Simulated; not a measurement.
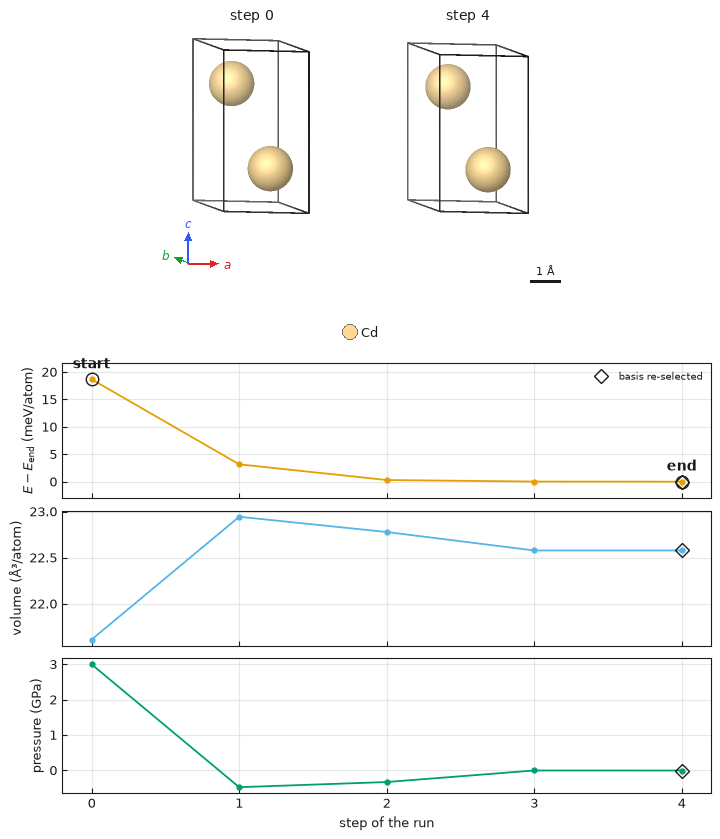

First and last geometry of a relaxation of solid Cd (built on the hcp type) (coarse preliminary run), with the history of the run. The picture is a spheres-only view of the cell of the calculation, seen slightly off an axis.

Level of theory: DFT PBE, scalar-relativistic, plane waves, PAW.

Input
```yaml
crystal:
  lattice:
    - [2.98, 0.0, 0.0]
    - [-1.49, 2.5807557033, 0.0]
    - [0.0, 0.0, 5.62028]
  atoms:
    - { symbol: Cd, position: [0.3333333333, 0.6666666667, 0.75] }
    - { symbol: Cd, position: [0.6666666667, 0.3333333333, 0.25] }
basis:
  ecutwfc: 600
  ecutrho_ratio: 5
kpoints:
  mp_grid: { grid: [8, 8, 4] }
hamiltonian:
  xc: pbe
scf:
  occupations: { method: gaussian, width: 0.05 }
output:
  forces: true
  stress: true
  eigenvalues: true
relax:
  f_tol: 0.03
  max_steps: 60
  cell: { stress_tol: 0.3 }
```

### Did the run converge, and what did it change?

It converged. No atom moves by more than 0.005 Å relative to the cell. The volume changes by +4.5 %, with a = b 2.980 → 3.091 Å (+3.7 %), c 5.620 → 5.458 Å (−2.9 %). Near-neighbour distances that change, for instance: Cd1–Cd1 2.980 → 3.091 Å, Cd1–Cd2 3.295 → 3.261 Å. The space group stays P6_3/mmc (No. 194). Over 3 accepted moves (4 points after the start) the energy falls by 18.7 meV per atom. All forces vanish by symmetry, so only the cell relaxes. Pressure: 3.00 GPa at the start and −0.01 GPa at the end. At 1 point the geometry stayed and the basis and grid were re-selected for the new cell (energy shift of less than 0.05 meV per atom at most each time). The run took about 14 core-seconds on a shared host.

```csv
step,"E − E(0), meV/atom","pressure, GPa","volume, Å³/atom",note
0,0.00,3.00,21.612,
1,-15.50,-0.48,22.943,
2,-18.36,-0.33,22.778,
3,-18.64,0.00,22.578,
4,-18.66,-0.01,22.578,"same geometry, new basis"
```
